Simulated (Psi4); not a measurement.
# CH3FGeO (SMILES C[O][Ge][F]) at BP86/pcseg-2 (density fitting with def2-universal-jkfit, sweep point 3)

What is the energy change on altering one bond length of CH3FGeO at BP86/pcseg-2 (density fitting with def2-universal-jkfit, sweep point 3)? 

Program for the calculation: Psi4 1.11.

### Step 1. Starting point

The species is CH3FGeO (7 atoms), meant as a singlet with charge 0. SMILES: `C[O][Ge][F]`. The shape is that of a PBE0-D4/def2-TZVP optimisation. This is one conformer, not always the lowest.

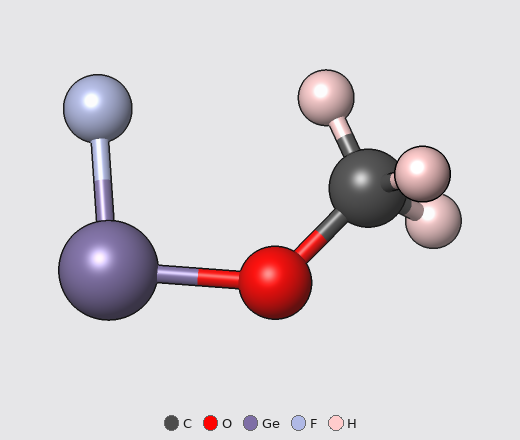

Viewed from a chosen angle; carbon dark grey, oxygen red, germanium purple, fluorine light blue, hydrogen pink.

### Step 2. The energy at BP86/pcseg-2 (density fitting with def2-universal-jkfit, sweep point 3)

File run.py:

```python
import psi4

psi4.set_memory('1600 MB')
psi4.set_num_threads(1)
psi4.set_output_file('output.dat', False)

geom = psi4.geometry("""
C     -0.504800     0.491500     0.394900
O      0.412400     0.624200    -0.671900
Ge     1.441700    -0.610700    -1.398400
F      0.967400    -1.990600    -0.400200
H     -0.548500    -0.532200     0.773800
H     -0.208000     1.161100     1.206600
H     -1.498700     0.788500     0.049700
symmetry c1
""")

psi4.set_options({
    'puream': True,
    'scf_type': 'df',
    'dft_radial_points': 99,
    'dft_spherical_points': 590,
    'df_basis_scf': 'def2-universal-jkfit',
})

result, w = psi4.energy('bp86/pcseg-2', return_wfn=True)
print(f'bp86/pcseg-2 energy: {result:.10f} Eh')
for k, v in sorted(psi4.core.scalar_variables().items()):
    print(f'{k:45s} {v:18.10f}')
```

Started as:

```sh
$ python run.py
```

output.dat:

```text
[...]
  Running in c1 symmetry.
[...]
  Nuclear repulsion =  275.689803420918736
[...]
  Multiplicity = 1
[...]
  Nalpha       = 29
  Nbeta        = 29
[...]
    Number of basis functions: 175
[...]
   @DF-RKS iter   1: -2291.27356448377577   -2.44032e+00   1.20226e-02 ADIIS/DIIS
[...]
   @DF-RKS iter  11: -2292.44989619685020   -1.56901e-08   1.08269e-07 DIIS
[...]
    Orbital Energies [Eh]
    ---------------------
    Doubly Occupied:
       1A   -397.104382     2A    -49.138867     3A    -43.747295
       4A    -43.745546     5A    -43.744306     6A    -24.245230
       7A    -18.785639     8A     -9.945842     9A     -5.988557
      10A     -4.209138    11A     -4.204802    12A     -4.200174
      13A     -1.127842    14A     -1.118488    15A     -1.115148
      16A     -1.111637    17A     -1.108327    18A     -1.032231
      19A     -0.924537    20A     -0.626159    21A     -0.489897
      22A     -0.414682    23A     -0.409381    24A     -0.408486
      25A     -0.351855    26A     -0.339977    27A     -0.286162
      28A     -0.268261    29A     -0.259314
[...]
  @DF-RKS Final Energy: -2292.44989619685020
   => Energetics <=
    Nuclear Repulsion Energy =            275.6898034209187358
    One-Electron Energy =               -3741.4157240436902612
    Two-Electron Energy =                1278.2491944438384053
    DFT Exchange-Correlation Energy =    -104.9731700179172975
    Empirical Dispersion Energy =           0.0000000000000000
    VV10 Nonlocal Energy =                  0.0000000000000000
    Total Energy =                      -2292.4498961968502044
[...]
 Multipole Moments:
 ------------------------------------------------------------------------------------
     Multipole            Electronic (a.u.)      Nuclear  (a.u.)        Total (a.u.)
 ------------------------------------------------------------------------------------
 L = 1.  Multiply by 2.5417464519 to convert [e a0] to [Debye]
 Dipole X            :          9.0322565           -9.0828499           -0.0505934
 Dipole Y            :         -4.6271509            4.9614130            0.3342622
 Dipole Z            :         -8.4879737            8.4307046           -0.0572691
 Magnitude           :                                                    0.3428857
[...]
```

Standard output:

```text
bp86/pcseg-2 energy: -2292.4498961969 Eh
CURRENT ENERGY                                  -2292.4498961969
CURRENT REFERENCE ENERGY                        -2292.4498961969
DD SOLVATION ENERGY                                 0.0000000000
DFT FUNCTIONAL TOTAL ENERGY                     -2292.4498961969
DFT TOTAL ENERGY                                -2292.4498961969
DFT VV10 ENERGY                                     0.0000000000
DFT XC ENERGY                                    -104.9731700179
GRID ELECTRONS ALPHA                               29.0000002115
GRID ELECTRONS BETA                                29.0000002115
GRID ELECTRONS TOTAL                               58.0000004230
NUCLEAR REPULSION ENERGY                          275.6898034209
ONE-ELECTRON ENERGY                             -3741.4157240437
PCM POLARIZATION ENERGY                             0.0000000000
PE ENERGY                                           0.0000000000
SCF ITERATION ENERGY                            -2292.4498961969
SCF ITERATIONS                                     11.0000000000
SCF TOTAL ENERGY                                -2292.4498961969
TWO-ELECTRON ENERGY                              1278.2491944438
XC GRID RADIAL POINTS                              99.0000000000
XC GRID SPHERICAL POINTS                          590.0000000000
XC GRID TOTAL POINTS                           389726.0000000000
```

Wall time 19 s (1 thread of AMD EPYC 9R45 (Zen 5), shared host); peak memory 1.1 GiB.

### Step 3. The distorted shape at the same level

File calc.py:

```python
import psi4

psi4.set_memory('1600 MB')
psi4.set_num_threads(1)
psi4.set_output_file('ch3fgeo.out', False)

molecule = psi4.geometry("""
C     -0.688271     0.464956     0.608296
O      0.412400     0.624200    -0.671900
Ge     1.441700    -0.610700    -1.398400
F      0.967400    -1.990600    -0.400200
H     -0.731971    -0.558744     0.987196
H     -0.391471     1.134556     1.419996
H     -1.682171     0.761956     0.263096
units angstrom
symmetry c1
""")

psi4.set_options({
    'puream': True,
    'scf_type': 'df',
    'dft_radial_points': 99,
    'dft_spherical_points': 590,
    'df_basis_scf': 'def2-universal-jkfit',
})

energy_value, wavefunction = psi4.energy("bp86/pcseg-2", return_wfn=True)
print('E =', round(energy_value, 9))
```

Started as:

```sh
$ python calc.py
```

ch3fgeo.out:

```text
[...]
  Running in c1 symmetry.
[...]
  Nuclear repulsion =  267.436416531268094
[...]
  Multiplicity = 1
[...]
  Nalpha       = 29
  Nbeta        = 29
[...]
    Number of basis functions: 175
[...]
   @DF-RKS iter   1: -2291.28745899877413   -2.70035e+00   1.18915e-02 ADIIS/DIIS
[...]
   @DF-RKS iter  10: -2292.42696940862243   -5.01424e-07   8.32565e-07 DIIS
[...]
    Orbital Energies [Eh]
    ---------------------
    Doubly Occupied:
       1A   -397.098907     2A    -49.133393     3A    -43.741865
       4A    -43.740036     5A    -43.738820     6A    -24.239170
       7A    -18.786016     8A     -9.967607     9A     -5.983032
      10A     -4.203770    11A     -4.199221    12A     -4.194584
      13A     -1.122143    14A     -1.112569    15A     -1.109683
      16A     -1.106099    17A     -1.102613    18A     -1.025786
      19A     -0.863201    20A     -0.638932    21A     -0.470597
      22A     -0.397952    23A     -0.392616    24A     -0.389026
      25A     -0.347275    26A     -0.339166    27A     -0.286240
      28A     -0.274087    29A     -0.256727
[...]
  @DF-RKS Final Energy: -2292.42696940862243
   => Energetics <=
    Nuclear Repulsion Energy =            267.4364165312680939
    One-Electron Energy =               -3725.3152248187529949
    Two-Electron Energy =                1270.3169685125608339
    DFT Exchange-Correlation Energy =    -104.8651296336984302
    Empirical Dispersion Energy =           0.0000000000000000
    VV10 Nonlocal Energy =                  0.0000000000000000
    Total Energy =                      -2292.4269694086224263
[...]
 Multipole Moments:
 ------------------------------------------------------------------------------------
     Multipole            Electronic (a.u.)      Nuclear  (a.u.)        Total (a.u.)
 ------------------------------------------------------------------------------------
 L = 1.  Multiply by 2.5417464519 to convert [e a0] to [Debye]
 Dipole X            :          9.5161299           -9.7656513           -0.2495214
 Dipole Y            :         -4.5554479            4.8626275            0.3071796
 Dipole Z            :         -9.0515596            9.2248742            0.1733146
 Magnitude           :                                                    0.4320396
[...]
```

The script printed:

```text
E = -2292.426969409
```

It took 16 s on 1 thread of AMD EPYC 9R45 (Zen 5), shared host; peak memory 1.1 GiB.

### Step 4. What came out

At BP86/pcseg-2 (density fitting with def2-universal-jkfit, sweep point 3):

| quantity | value |
| --- | --- |
| first shape: total energy | -2292.44990 Eh |
| first shape: dipole moment | 0.87 D |
| first shape: HOMO energy | -7.06 eV |
| first shape: LUMO energy | -2.86 eV |
| first shape: HOMO–LUMO gap | 4.20 eV |
| distorted shape: total energy | -2292.42697 Eh |
| distorted shape: dipole moment | 1.10 D |
| distorted shape: HOMO energy | -6.99 eV |
| distorted shape: LUMO energy | -2.68 eV |
| distorted shape: HOMO–LUMO gap | 4.31 eV |
| energy change with the C1–O2 bond stretched from 1.413 to 1.696 Å | 0.624 eV |

In words: With the C1–O2 bond stretched from 1.413 to 1.696 Å the energy rises by 0.62 eV (60.2 kJ/mol). The first shape isn't relaxed at this level, so the change isn't measured from a minimum.
